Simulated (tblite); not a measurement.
**Dissociation calculation, with input and output: AlBH3ClO2**

AlBH3ClO2, SMILES B[O][Al]([OH])[Cl], computed with IPEA1-xTB, U-SCC (tblite 0.8.0).

The geometry comes from this level: GFN2-xTB.

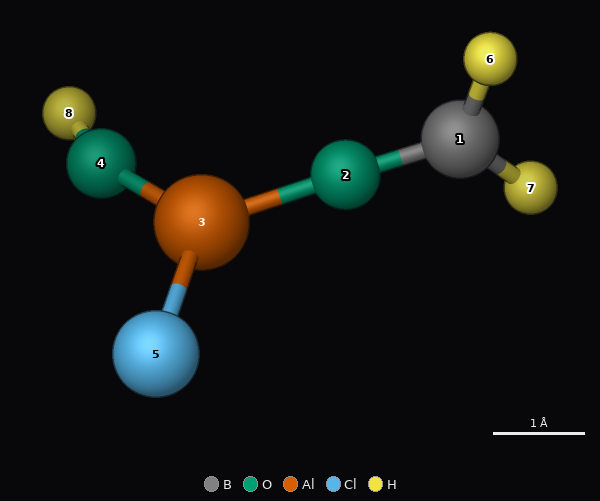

Fig. 1: The structure (ball-and-stick view, seen at a tilt; atoms are numbered from 1 in the order of the input). Sticks mark near contacts. Bond lengths as drawn: Al–Cl 2.02 Å, Al–O 1.64 to 1.67 Å, B–H 1.18 Å, B–O 1.32 Å and H–O 0.95 Å.

**The input (job.py)**
```python
"""IPEA1-xTB bond snapping energies"""
import json
import numpy as np
from tblite.interface import Calculator

symbols = ["B", "O", "Al", "O", "Cl", "H", "H", "H"]
numbers = np.array([5, 8, 13, 8, 17, 1, 1, 1])
positions = np.array([  # bohr
    [-1.232498, 3.330245, 0.179826],
    [-0.208399, 1.076804, -0.175404],
    [1.113918, -1.742535, -0.691696],
    [0.464570, -4.149139, 1.150371],
    [3.511791, -2.084311, -3.637723],
    [-0.200935, 4.815060, 1.483397],
    [-3.169883, 3.822576, -0.799411],
    [-0.278565, -5.068699, 2.490621],
])

def run(atoms, charge, uhf):
    tb = Calculator("IPEA1-xTB", numbers[atoms], positions[atoms], charge=charge, uhf=uhf)
    tb.set("verbosity", 0)
    tb.add("spin-polarization", 1.0)
    return tb.singlepoint()

result = run(list(range(len(numbers))), 0, 0)
a, b = [0, 1, 2, 3, 5, 6, 7], [4]  # atoms on either side of the bond
channels = [[0, 1, 0, 1], [1, 0, -1, 0], [-1, 0, 1, 0]]  # charge and unpaired electrons of a, then of b
print(f"whole molecule: E = {result.get('energy'):.8f} Eh")
print("fragment a:", " ".join(symbols[i] for i in a), "  fragment b:", " ".join(symbols[i] for i in b))
de = []
for qa, na, qb, nb in channels:
    ea, eb = run(a, qa, na).get("energy"), run(b, qb, nb).get("energy")
    de.append(float(ea + eb - result.get("energy")))
    print(f"a({qa:+d}, {na}) + b({qb:+d}, {nb}): E(a) = {ea:.6f}, E(b) = {eb:.6f} Eh, snapping energy {de[-1] * 627.5095:.3f} kcal/mol")
out = {k: np.asarray(result.get(k)).tolist() for k in ("energy", "gradient", "charges", "dipole", "orbital-energies", "orbital-occupations")}
out.update(symbols=symbols, positions=(positions * 0.529177210903).tolist(), snap=de)
json.dump(out, open("results.json", "w"))
```

Command:
```bash
python job.py
```

**What the program printed**
```
whole molecule: E = -18.68676547 Eh
fragment a: B O Al O H H H   fragment b: Cl
a(+0, 1) + b(+0, 1): E(a) = -14.167806, E(b) = -4.281271 Eh, snapping energy 149.152 kcal/mol
a(+1, 0) + b(-1, 0): E(a) = -13.642510, E(b) = -4.678145 Eh, snapping energy 229.738 kcal/mol
a(-1, 0) + b(+1, 0): E(a) = -14.473339, E(b) = -3.532380 Eh, snapping energy 427.363 kcal/mol
```

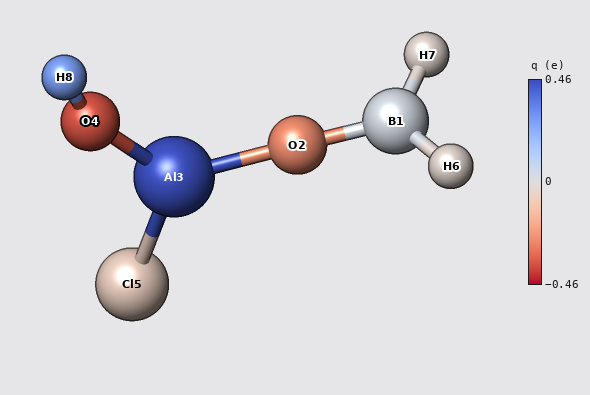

Fig. 2: Mulliken charges, as the colour of each atom (ball-and-stick view, seen at a tilt; atoms are numbered from 1 in the order of the input). By element: B +0.02, O −0.36 to −0.25, Al +0.44, Cl −0.06 and H −0.03 to +0.26 e.

**Summary**

| quantity | value |
| --- | --- |
| outcome | converged |
| total energy | −18.686765 hartree |
| basis functions | 39 |
| largest force | 0.910 eV/Å |
| HOMO | −12.47 eV |
| LUMO | −8.64 eV |
| dipole moment | 3.11 D |
| hardware | 1 thread of Intel Xeon @ 2.50GHz (Skylake/Cascade Lake), 189 GiB of memory available, shared host |
| peak memory | 0.069 GiB |

The tblite run behind this (8 atoms in its input) needed 0.47 s of wall time on one thread of Intel Xeon at 2.5 GHz (Skylake/Cascade Lake). The machine was shared with other jobs, which can slow a run.
